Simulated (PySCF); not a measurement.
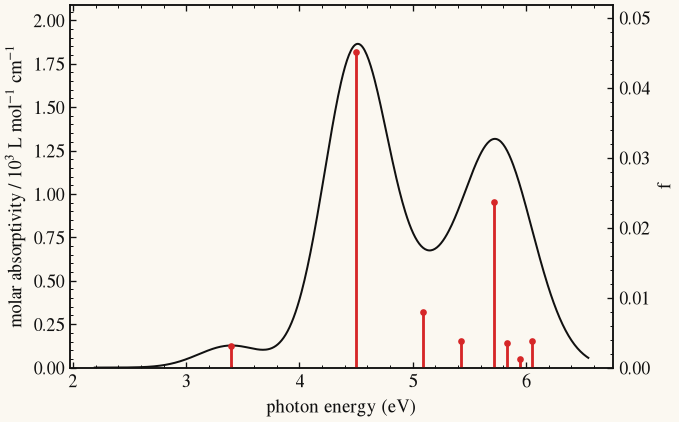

Vertical TDDFT excitations, B3LYP/def2-SVPD with PySCF 2.14.0, at a GFN2-xTB geometry (no frequency check), gas phase. The lowest 8 singlet states are shown; each is broadened by a Gaussian of 1/e half-width 0.40 eV. Sticks give oscillator strengths (right axis).

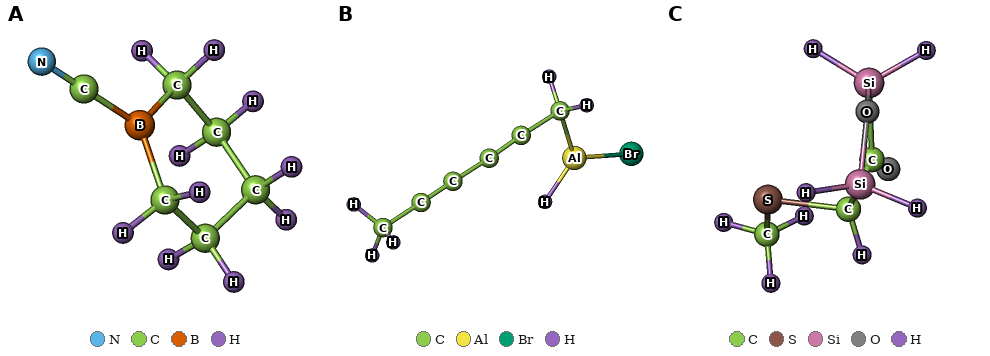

Question: Which molecule gives this spectrum? The candidates are drawn in the second picture.

Answer: Structure C, C₃H₈O₂SSi₂, SMILES CS[C@@H]1[SiH2]O[SiH2]C1=O. Its lowest singlet lies at 3.39 eV (f = 0.003) and the brightest of those computed is S2 at 4.50 eV (275 nm), f = 0.045, mainly HOMO−1 → LUMO (86 %).

Caveats: the tight-binding geometry is rougher than a DFT one and adds to the error; one conformer of a flexible molecule; core orbitals are frozen in the response.

Timing: 3 timed runs behind this (TDDFT B3LYP/def2-SVPD; inputs of 14 to 18 atoms) took 42 to 44 s of wall time each, on one thread of Intel Xeon 6975P-C or Intel Xeon Platinum 8488C. The hosts were shared with other jobs, which can slow a run.
